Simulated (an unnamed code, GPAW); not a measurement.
## Work function of 1T-SnS2 under 1T-ZrSSe, AA at several levels

Wanted: work functions and dipole of 1T-SnS2 under 1T-ZrSSe, AA, with the cost of each level. Where a layer proves gapped, the work function hangs on where the smearing puts the Fermi level, and the band edges take its place.

Program: GPAW 26.7.0 and the unnamed code. Level of theory: unnamed-code plane waves; layer without images along its normal, relaxation of atoms and in-plane cell, with D3(BJ) dispersion, in the first sound run; inputs show where later runs differ. Results are calculated unless marked as measured.

## Step 1: Set-up

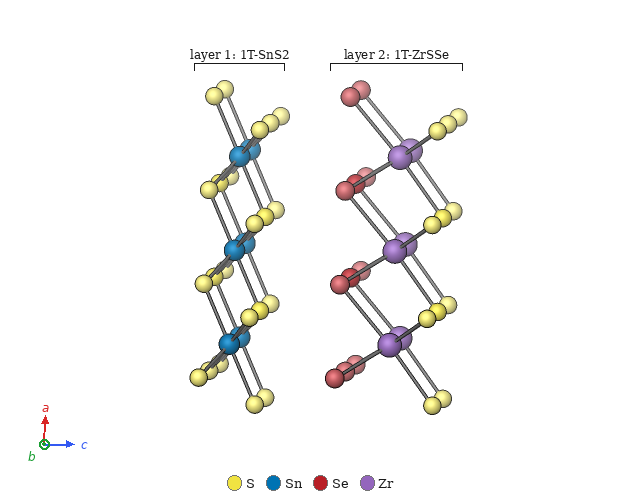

Start, viewed from the side, with the c axis across the page; sulfur yellow, tin blue, selenium red, zirconium purple. 2×1×1 cells are drawn. Some periodic images of atoms are drawn too.

The cell holds 6 atoms: 3 S, 1 Sn, 1 Se and 1 Zr. Cell: a = 3.720 Å, b = 3.720 Å, c = 26.167 Å, α = 90.0°, β = 90.0°, γ = 120.0°. Regions: layer 1: 1T-SnS2, 3 atoms (2 S and 1 Sn); layer 2: 1T-ZrSSe, 3 atoms (1 Se, 1 Zr and 1 S). Vacuum lies along c.

## Step 2: Relaxation

Forces are removed first; all later runs use this geometry.

The input, input.yaml:

```yaml
crystal:
  lattice:
    - [3.72, 0.0, 0.0]
    - [-1.86, 3.2216145021, 0.0]
    - [0.0, 0.0, 26.1674246218]
  atoms:
    - { symbol: S, position: [0.6666666667, 0.3333333333, 0.3439390819] }
    - { symbol: Sn, position: [0.0, 0.0, 0.378622794] }
    - { symbol: S, position: [0.3333333333, 0.6666666667, 0.413306506] }
    - { symbol: Se, position: [0.6666666667, 0.3333333333, 0.5298636393] }
    - { symbol: Zr, position: [0.0, 0.0, 0.597683868] }
    - { symbol: S, position: [0.3333333333, 0.6666666667, 0.6560609181] }
  periodic: [true, true, false]
kpoints:
  mp_grid: { grid: [9, 9, 1] }
hamiltonian:
  xc: pbe
  dispersion: d3bj
scf:
  occupations: { method: fermi_dirac, width: 0.05 }
relax:
  f_tol: 0.01
  max_steps: 90
  cell: {}
```

Run with:

```bash
dft run input.yaml --threads 4 --pin off --max-ram 8192MiB --backend cpu --events-out ev --progress --plain --runs-dir out
```

Numbers of over 12 decimals in the logs are rounded to 6 here.

Output:

```text
Warning: crystal.periodic: the lattice vector that does not repeat stood 0.000° off the slab's normal, 26.167 Å along it as the deck builds it. The run solves the slab on a vector along the normal, 40.135 Å long, with every atom where it was (on the deck's vector they left 18.00 Å outside them, and the widest stretch free of ions among them is 3.05 Å). A fractional position that the run reports is one of the run's ce [...]
crystal.periodic: the lattice vector that does not repeat stood 0.000° off the slab's normal, 26.167 Å along it as the deck builds it. The run solves the slab on a vector along the normal, 40.135 Å long, with every atom where it was (on the deck's vector they left 18.00 Å outside them, and the widest stretch free of ions among them is 3.05 Å). A fractional position that the run reports is one of the run's cell, which [...]
Engine: dft, x86_64-unknown-linux-gnu
Pseudopotentials: kind: paw
Pseudopotential: S, paw, valence charge 6, recommended cutoff 420 eV (normal), S.paw
Pseudopotential: Sn, paw, valence charge 14, recommended cutoff 420 eV (normal), Sn.paw
Pseudopotential: Se, paw, valence charge 16, recommended cutoff 420 eV (normal), Se.paw
Pseudopotential: Zr, paw, valence charge 12, recommended cutoff 420 eV (normal), Zr.paw
Functional definition: PBE
  parameter kappa = 0.804
  parameter beta = 0.066725
  exchange = pbe_x(kappa = kappa, mu = beta*pi^2/3)
  correlation = pbe_c(beta = beta)
Crystal: 6 atoms, lattice volume = 480.992 Å³
Basis set: ecut = 420 eV, 9447 PW (Γ), exchange–correlation on 50×50×540 points (8 copies of the dense FFT grid, shifted against one another)
Bands: 36, of which v1, the nominal top of the filled ones, is band 30 counted from 1 (29 counted from 0)
Symmetry: 6 space group operations
Space group: P3m1 (ITA 156), of the structure as read, at distance tolerance 7.8e-5 Å
k-points: 12 of 81 (time reversal used)
Non-local potential: S, projectors of the file, l = 0: 2, l = 1: 2, l = 2: 2
Non-local potential: Sn, projectors of the file, l = 0: 2, l = 1: 2, l = 2: 2, l = 3: 2
Non-local potential: Se, projectors of the file, l = 0: 2, l = 1: 2, l = 2: 3, l = 3: 1
Non-local potential: Zr, projectors of the file, l = 0: 3, l = 1: 2, l = 2: 2, l = 3: 2
PAW form: soft (Blöchl's): semilocal exchange-correlation on the pseudo side does not see the compensation charge
PAW one-centre angular grid: S, 110 points (default); XC on 64 Gauss nodes
PAW one-centre angular grid: Sn, 590 points (default); XC on 64 Gauss nodes
PAW one-centre angular grid: Se, 590 points (default); XC on 64 Gauss nodes
PAW one-centre angular grid: Zr, 590 points (default); XC on 64 Gauss nodes
Initial density: superposition of atomic densities (neutral atoms: chi_scale 0, normalization atom), corrected by the library's trained network
Initial wavefunctions: pseudopotential atomic-orbital guess
Functional: x = pbe(κ = 0.804, μ = 0.219515), c = pbe(β = 0.066725)
SCF iter   1: F=—  HF=-18387.066544 eV  |F-HF|=—  |Δ(HF+E_count)|=         —  Δρ=1.86e-3  dr2=5.39e-2  ethr=1.77e-3  ⟨swp⟩=16.8  Hψ=3167  notcnv=0
preconditioner: auto → LDOS  [insulator: Δε(μ)=0.381 eV  Ē_g=8.383 eV  σ=0.050 eV  W_gap=0.95  n_scr=24 (ndim 8)  ℏωp=9.6 eV  f_vac=0.708  D(μ)=0.07/eV (n_scr^D=2)  ε∞_Penn≈2.3  β→1.0]
SCF iter   2: F=—  HF=-18387.102388 eV  |F-HF|=—  |Δ(HF+E_count)|=   3.58e-2  Δρ=2.91e-3  dr2=5.29e-1  ethr=8.98e-5  ⟨swp⟩=4.7  Hψ=1285  notcnv=0  defer=10
SCF iter   3: F=—  HF=-18387.056589 eV  |F-HF|=—  |Δ(HF+E_count)|=   4.58e-2  Δρ=8.00e-4  dr2=2.29e-2  ethr=8.98e-5  ⟨swp⟩=4.1  Hψ=925  notcnv=0  defer=10
SCF iter   4: F=—  HF=-18387.054369 eV  |F-HF|=—  |Δ(HF+E_count)|=   2.22e-3  Δρ=1.89e-4  dr2=1.88e-3  ethr=3.81e-5  ⟨swp⟩=2.6  Hψ=645  notcnv=0  defer=10
SCF iter   5: F=—  HF=-18387.054176 eV  |F-HF|=—  |Δ(HF+E_count)|=   1.93e-4  Δρ=1.51e-4  dr2=1.06e-3  ethr=3.14e-6  ⟨swp⟩=2.9  Hψ=747  notcnv=0  defer=10
SCF iter   6: F=—  HF=-18387.054084 eV  |F-HF|=—  |Δ(HF+E_count)|=   9.18e-5  Δρ=5.22e-5  dr2=1.65e-4  ethr=1.77e-6  ⟨swp⟩=2.7  Hψ=606  notcnv=0  defer=10
SCF iter   7: F=—  HF=-18387.054066 eV  |F-HF|=—  |Δ(HF+E_count)|=   1.78e-5  Δρ=1.83e-5  dr2=4.67e-6  ethr=2.75e-7  ⟨swp⟩=2.8  Hψ=657  notcnv=0  defer=10
SCF iter   8: F=—  HF=-18387.054069 eV  |F-HF|=—  |Δ(HF+E_count)|=   3.01e-6  Δρ=1.10e-5  dr2=2.60e-6  ethr=7.78e-9  ⟨swp⟩=3.3  Hψ=907  notcnv=0  defer=10
SCF iter   9: F=—  HF=-18387.054069 eV  |F-HF|=—  |Δ(HF+E_count)|=   2.28e-7  Δρ=4.40e-6  dr2=2.68e-7  ethr=4.34e-9  ⟨swp⟩=2.3  Hψ=562  notcnv=0  defer=10
SCF iter  10: F=—  HF=-18387.054069 eV  |F-HF|=—  |Δ(HF+E_count)|=   1.11e-7  Δρ=2.30e-6  dr2=1.85e-7  ethr=1.67e-10  ⟨swp⟩=7.4  Hψ=2040  notcnv=0
SCF iter  11: F=-18387.054069 eV  HF=-18387.054069 eV  |F-HF|=9.72e-9  |Δ(HF+E_count)|=  3.46e-10  Δρ=6.47e-7  dr2=1.94e-8  ethr=1.67e-10  ⟨swp⟩=4.9  Hψ=1747  notcnv=0
SCF 1 converged in 11 iterations: F = -18387.054069 eV  dr2 = 1.94e-8
  greatest PAW one-centre occupation: 1.000 electrons in one spin orbital (limit 2), on the Se atom at site 3 (counted from 0), in its partial waves of l = 2
relax step   1: F+E_penalty+E_count = -18387.05406912 eV  Δ(F+E_penalty+E_count) = +0.000e0 eV  max|allowed force component| = 5.833e0 eV/Å  Δτ_max = 0.0000 Å  P = +19.703 N/m  Ω = 480.992 Å³  fix = [c, alpha, beta]  reactions: c +0.000 N/m  (11 SCF iters, dr2 threshold 1.00e-7 eV, accepted)
Crystal: 6 atoms, lattice volume = 488.251 Å³
Basis set: ecut = 420 eV, 9567 PW (Γ), exchange–correlation on 50×50×540 points (8 copies of the dense FFT grid, shifted against one another)
Initial density: handed on by an earlier stage of this run
Initial wavefunctions: those handed on with the density
iter 1 solved again at ethr=2.86e-4 eV; its pass at ethr=3.10e-3 eV (dr2=1.71e-1 eV) is discarded
SCF iter   1: F=—  HF=-18389.211179 eV  |F-HF|=—  |Δ(HF+E_count)|=         —  Δρ=4.60e-3  dr2=1.68e-1  ethr=2.86e-4  ⟨swp⟩=2.4  Hψ=3170  notcnv=0
preconditioner: auto → Resta (q_TF=auto, 1.924 Å⁻¹)  ε∞=2.4  [insulator: Δε(μ)=0.566 eV  Ē_g=8.094 eV  σ=0.050 eV  W_gap=0.99  n_scr=24 (ndim 8)  ℏωp=9.5 eV  f_vac=0.706  D(μ)=0.01/eV (n_scr^D=0)  ε∞_Penn≈2.4  vacuum switching on, ρ_ref=4.8e-3 e/Å³]
SCF iter   2: F=—  HF=-18389.175545 eV  |F-HF|=—  |Δ(HF+E_count)|=   3.56e-2  Δρ=2.16e-3  dr2=2.04e-2  ethr=2.79e-4  ⟨swp⟩=3.7  Hψ=821  notcnv=0  defer=2
SCF iter   3: F=—  HF=-18389.174079 eV  |F-HF|=—  |Δ(HF+E_count)|=   1.47e-3  Δρ=1.18e-3  dr2=1.54e-2  ethr=3.40e-5  ⟨swp⟩=3.1  Hψ=826  notcnv=0  defer=8
[...]
SCF iter   4: F=—  HF=-18390.249712 eV  |F-HF|=—  |Δ(HF+E_count)|=   1.23e-3  Δρ=5.52e-4  dr2=7.83e-3  ethr=3.19e-5  ⟨swp⟩=3.1  Hψ=693  notcnv=0  defer=9
SCF iter   5: F=—  HF=-18390.249013 eV  |F-HF|=—  |Δ(HF+E_count)|=   6.99e-4  Δρ=2.23e-4  dr2=2.15e-4  ethr=1.30e-5  ⟨swp⟩=2.8  Hψ=639  notcnv=0  defer=8
SCF iter   6: F=—  HF=-18390.249033 eV  |F-HF|=—  |Δ(HF+E_count)|=   1.96e-5  Δρ=6.77e-5  dr2=1.53e-5  ethr=3.59e-7  ⟨swp⟩=3.0  Hψ=746  notcnv=0  defer=7
SCF iter   7: F=—  HF=-18390.249042 eV  |F-HF|=—  |Δ(HF+E_count)|=   9.07e-6  Δρ=1.89e-5  dr2=2.70e-6  ethr=2.55e-8  ⟨swp⟩=2.9  Hψ=883  notcnv=0  defer=7
SCF iter   8: F=—  HF=-18390.249042 eV  |F-HF|=—  |Δ(HF+E_count)|=   7.83e-7  Δρ=9.35e-6  dr2=2.11e-6  ethr=1.00e-9  ⟨swp⟩=7.7  Hψ=2081  notcnv=0
SCF iter   9: F=-18390.249042 eV  HF=-18390.249042 eV  |F-HF|=1.92e-8  |Δ(HF+E_count)|=   1.32e-7  Δρ=2.13e-6  dr2=4.36e-8  ethr=1.00e-9  ⟨swp⟩=5.1  Hψ=1833  notcnv=0
SCF 3 converged in 9 iterations: F = -18390.249042 eV  dr2 = 4.36e-8
relax step   3: F+E_penalty+E_count = -18390.24904228 eV  Δ(F+E_penalty+E_count) = -1.076e0 eV  max|allowed force component| = 1.686e0 eV/Å  Δτ_max = 0.1946 Å  P = +0.626 N/m  Ω = 485.452 Å³  energy of the carried Pulay correction = -4.237e-4 eV  fix = [c, alpha, beta]  reactions: c +0.000 N/m  (9 SCF iters, dr2 threshold 6.00e-7 eV, accepted)
[...]
relax step   4: F+E_penalty+E_count = -18390.54918872 eV  Δ(F+E_penalty+E_count) = -3.001e-1 eV  max|allowed force component| = 1.734e-1 eV/Å  Δτ_max = 0.2000 Å  P = -1.231 N/m  Ω = 477.683 Å³  energy of the carried Pulay correction = +3.170e-4 eV  fix = [c, alpha, beta]  reactions: c -0.000 N/m  (9 SCF iters, dr2 threshold 6.00e-7 eV, accepted)
[...]
relax step   5: F+E_penalty+E_count = -18390.55551888 eV  Δ(F+E_penalty+E_count) = -6.330e-3 eV  max|allowed force component| = 1.036e-1 eV/Å  Δτ_max = 0.1829 Å  P = -0.515 N/m  Ω = 473.781 Å³  energy of the carried Pulay correction = +6.935e-4 eV  fix = [c, alpha, beta]  reactions: c -0.000 N/m  (10 SCF iters, dr2 threshold 6.00e-7 eV, accepted)
[...]
relax step   6: F+E_penalty+E_count = -18390.56284973 eV  Δ(F+E_penalty+E_count) = -7.331e-3 eV  max|allowed force component| = 2.842e-2 eV/Å  Δτ_max = 0.0720 Å  P = -0.069 N/m  Ω = 471.200 Å³  energy of the carried Pulay correction = +9.442e-4 eV  fix = [c, alpha, beta]  reactions: c -0.000 N/m  (9 SCF iters, dr2 threshold 6.00e-7 eV, accepted)
[...]
relax step   7: F+E_penalty+E_count = -18390.56317872 eV  Δ(F+E_penalty+E_count) = -3.290e-4 eV  max|allowed force component| = 3.258e-2 eV/Å  Δτ_max = 0.0186 Å  P = +0.043 N/m  Ω = 471.458 Å³  energy of the carried Pulay correction = +9.191e-4 eV  fix = [c, alpha, beta]  reactions: c +0.000 N/m  (9 SCF iters, dr2 threshold 5.05e-8 eV, accepted)
[...]
relax step   8: F+E_penalty+E_count = -18390.56329582 eV  Δ(F+E_penalty+E_count) = -1.171e-4 eV  max|allowed force component| = 3.096e-3 eV/Å  Δτ_max = 0.0108 Å  P = +0.007 N/m  Ω = 471.358 Å³  energy of the carried Pulay correction = +9.288e-4 eV  fix = [c, alpha, beta]  reactions: c +0.000 N/m  (8 SCF iters, dr2 threshold 6.63e-8 eV, accepted)
Initial wavefunctions: pseudopotential atomic-orbital guess (no wavefunctions were taken with the density)
iter 1 solved again at ethr=9.83e-8 eV; its pass at ethr=3.10e-3 eV (dr2=5.90e-5 eV) is discarded
SCF iter   1: F=—  HF=-18390.562736 eV  |F-HF|=—  |Δ(HF+E_count)|=         —  Δρ=1.03e-5  dr2=6.88e-8  ethr=9.83e-8  ⟨swp⟩=6.4  Hψ=4934  notcnv=0
preconditioner: auto → Resta (q_TF=auto, 1.935 Å⁻¹)  ε∞=2.4  [insulator: Δε(μ)=0.543 eV  Ē_g=8.094 eV  σ=0.050 eV  W_gap=0.99  n_scr=24 (ndim 8)  ℏωp=9.7 eV  f_vac=0.694  D(μ)=0.01/eV (n_scr^D=0)  ε∞_Penn≈2.4  vacuum switching on, ρ_ref=4.8e-3 e/Å³]
SCF iter   2: F=—  HF=-18390.562803 eV  |F-HF|=—  |Δ(HF+E_count)|=   6.70e-5  Δρ=5.15e-6  dr2=1.87e-8  ethr=1.15e-10  ⟨swp⟩=4.7  Hψ=1348  notcnv=0
SCF iter   3: F=—  HF=-18390.562803 eV  |F-HF|=—  |Δ(HF+E_count)|=   5.63e-8  Δρ=1.23e-6  dr2=1.13e-8  ethr=3.11e-11  ⟨swp⟩=3.7  Hψ=961  notcnv=0
SCF iter   4: F=—  HF=-18390.562803 eV  |F-HF|=—  |Δ(HF+E_count)|=   2.65e-9  Δρ=5.79e-7  dr2=9.02e-9  ethr=1.89e-11  ⟨swp⟩=2.2  Hψ=578  notcnv=0
SCF iter   5: F=—  HF=-18390.562803 eV  |F-HF|=—  |Δ(HF+E_count)|=  3.49e-10  Δρ=2.65e-7  dr2=1.47e-9  ethr=1.50e-11  ⟨swp⟩=1.8  Hψ=447  notcnv=0
SCF iter   6: F=—  HF=-18390.562803 eV  |F-HF|=—  |Δ(HF+E_count)|=  7.28e-12  Δρ=8.85e-8  dr2=1.34e-10  ethr=2.45e-12  ⟨swp⟩=2.8  Hψ=607  notcnv=0
SCF iter   7: F=-18390.562803 eV  HF=-18390.562803 eV  |F-HF|=1.78e-10  |Δ(HF+E_count)|=  2.91e-11  Δρ=5.24e-8  dr2=1.25e-11  ethr=1.00e-12  ⟨swp⟩=8.9  Hψ=2868  notcnv=0
SCF 9 converged in 7 iterations: F = -18390.562803 eV  dr2 = 1.25e-11
relax step   9: F+E_penalty+E_count = -18390.56280339 eV  Δ(F+E_penalty+E_count) = +4.924e-4 eV  max|allowed force component| = 2.979e-3 eV/Å  Δτ_max = 0.0000 Å  P = -0.023 N/m  Ω = 471.358 Å³  fix = [c, alpha, beta]  reactions: c -0.000 N/m  stress off target by 2.28e-2 N/m on what of the cell is left free  SCF on the basis re-selected at this cell (its energy is not comparable with the rows above)  (7 SCF iters)
basis re-selected at this cell: Δ(F+E_penalty+E_count) = +4.924e-4 eV, ΔP = -0.030 N/m vs the last step (what re-selecting the basis moved, of the pressure what is left beyond the Pulay correction that the steps carried, after the strain that the cell walked since its last selection, with what the two solves' SCF thresholds leave and, on support functions, any second-order correction that the steps lacked; it is no m [...]
SCF converged after 7 iterations
Free energy (F): -18390.562803 eV
Harris-Foulkes:  -18390.562803 eV  (|F-HF|=1.78e-10)
Internal energy: -18390.562560 eV  (E = F + TS)
E sigma→0 (E₀):  -18390.562682 eV
Entropy (-TS):   -0.000243 eV (-0.041 meV/atom)
Fermi energy:    -5.590553 eV
--- Per-component energies (eV) ---
  E_band       = -1464.158115
  E_kinetic    = 959.197756
  E_local      = -189023.403772  (includes V_loc(G=0)·N_el)
  E_nonlocal   = -462.700839
  E_hartree    = 93974.499373
  E_xc         = -938.796537
  E_vxc        = -646.617381  (∫ρ·V_xc dr)
  E_paw        = -10807.741923  (= ΣΔE_a)
  E_vpaw       = -239.631952  (= ΣTr[D̂ρ^β])
  E_aug_tail   = -0.000558  (compensation charges beyond the density's cutoff)
  E_ewald      = 87910.181122
  E_disp       = -1.797182  (pairwise vdW)
  E_smearing   = -0.000243  (= −TS)
  E_closure    = -0.000000  (closes the sum)
  Σ components = -18390.562803   (vs F -18390.562803, Δ=0.00e0)
--- Forces (eV/Å), atoms counted from 1 ---
  atom   1  S      0.00000000    -0.00000000    -0.00037930
  atom   2  Sn     0.00000000     0.00000000    -0.00021062
  atom   3  S      0.00000000     0.00000000    -0.00093953
  atom   4  Se     0.00000000     0.00000000     0.00297889
  atom   5  Zr    -0.00000000    -0.00000000     0.00118845
  atom   6  S     -0.00000000    -0.00000000    -0.00263686
  max |Σ_I F_I| component: 1.03e-6 eV/Å
--- 2D stress c σ (N/m, compression-positive) ---
       -0.022784       0.000000       0.000000
        0.000000      -0.022784      -0.000000
        0.000000      -0.000000      -0.000000
  P = ½ c Tr σ = -0.0228 N/m
--- Relaxed structure (8 steps of the walk, 8 accepted, 1 SCFs on fresh bases) ---
  F+E_penalty+E_count = -18390.56280339 eV   max|allowed force component| = 2.979e-3 eV/Å   (the final SCF, on the basis selected at the relaxed cell)
  cell:  # Å, volume = 471.3581 Å³
    - [3.682556, 0.0, 0]
    - [-1.841278, 3.189187, 0]
    - [0, 0, 40.134849]
  atoms:
    - { symbol: S, position: [0.666667, 0.333333, 0.207228] }
    - { symbol: Sn, position: [-6.513492704710572e-19, -1.3026985409421167e-18, 0.244032] }
    - { symbol: S, position: [0.333333, 0.666667, 0.280806] }
    - { symbol: Se, position: [0.666667, 0.333333, 0.351315] }
    - { symbol: Zr, position: [6.402153171556666e-19, 1.2804306343113426e-18, 0.392460] }
    - { symbol: S, position: [0.333333, 0.666667, 0.427622] }
```

Wall time 41 s (4 threads of Intel Xeon Platinum 8375C at 2.90GHz (Ice Lake), shared host); peak memory 0.95 GiB; 2.5 min of CPU time.

Step by step:

| step | energy less that of the first step (eV) | largest force component (eV/Å) | volume (Å³) |
| --- | --- | --- | --- |
| 1 | 0.0000 | 5.8330 | 480.99 |
| 2 | -2.1187 | 3.6401 | 488.25 |
| 3 | -3.1950 | 1.6856 | 485.45 |
| 4 | -3.4951 | 0.1734 | 477.68 |
| 5 | -3.5014 | 0.1036 | 473.78 |
| 6 | -3.5088 | 0.0284 | 471.20 |
| 7 | -3.5091 | 0.0326 | 471.46 |
| 8 | -3.5092 | 0.0031 | 471.36 |
| 9* | -3.5087 | 0.0030 | 471.36 |

Relaxation steps marked * repeat the geometry before them on a plane-wave basis chosen anew for their cell, so energy and pressure can jump there.

The run keeps the 6 symmetry operations that it works with, so distortions that break them were not tested.

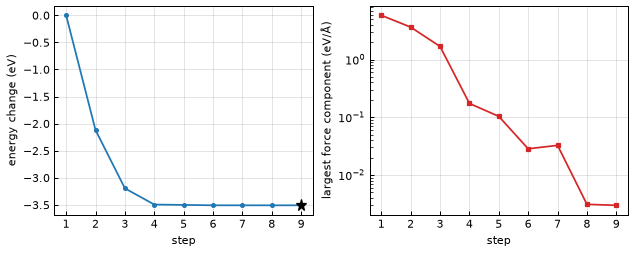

Energy and largest force along the relaxation. Stars mark steps on a basis chosen anew.

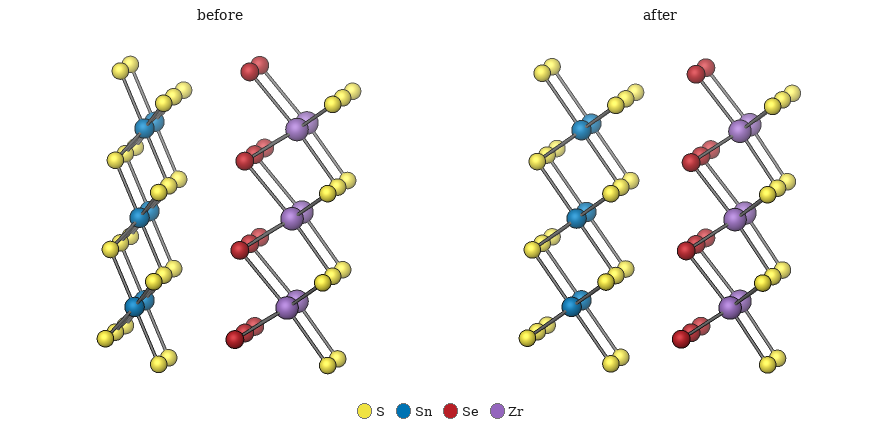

Before and after, at one scale.

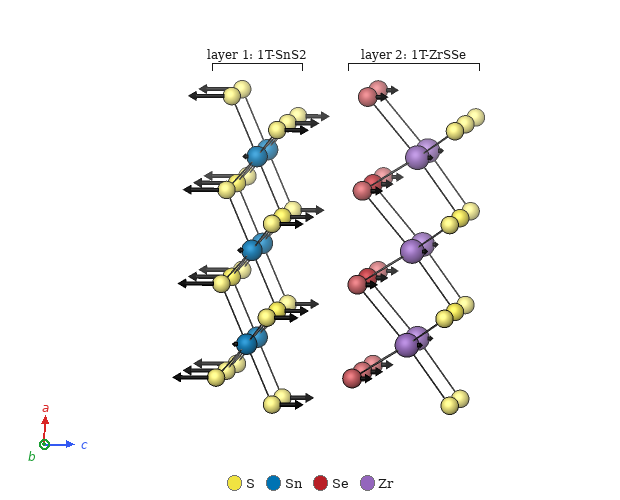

Displacements in the relaxation, exaggerated, measured against the changing cell; the longest in the cell stands for 0.68 Å. 2×1×1 cells are drawn. Some periodic images of atoms are drawn too.

| cell as run | before | after | change |
| --- | --- | --- | --- |
| a (Å) | 3.720 | 3.683 | -1.0 % |
| b (Å) | 3.720 | 3.683 | -1.0 % |

The atoms that moved most (Å, along periodic axes as changes of fractional coordinates times the final cell, across vacuum about the mean position):

| atom | dx | dy | dz | length |
| --- | --- | --- | --- | --- |
| S1 | 0.000 | 0.000 | -0.683 | 0.683 |
| S3 | 0.000 | 0.000 | 0.455 | 0.455 |
| Se4 | 0.000 | 0.000 | 0.235 | 0.235 |
| Sn2 | 0.000 | 0.000 | -0.113 | 0.113 |
| Zr5 | 0.000 | 0.000 | 0.111 | 0.111 |

Final coordinates:

```xyz
6
Lattice="3.6826 0.0000 0.0000 -1.8413 3.1892 0.0000 0.0000 0.0000 40.1348" Properties=species:S:1:pos:R:3
S     1.8413    1.0631    8.3171
Sn    0.0000    0.0000    9.7942
S     0.0000    2.1261   11.2701
Se    1.8413    1.0631   14.1000
Zr    0.0000    0.0000   15.7513
S     0.0000    2.1261   17.1626
```

Numbers from this step:

* free energy: -18390.5628 eV
* gap by band count: 0.5430 eV
* symmetry operations: 6

The relaxation lowered the energy of the cell by 3.51 eV.

[end of part 1 of 3]

[Logs are printed without paths, hosts, clocks, repeated set-up lines and the standing remarks that a program may print on its own settings, such as how far it seeks lower states.]

[Hosts, paths, dates, database ids (printed as entryN), source tags and the programs' standing remarks are cut or masked in the printed files.]
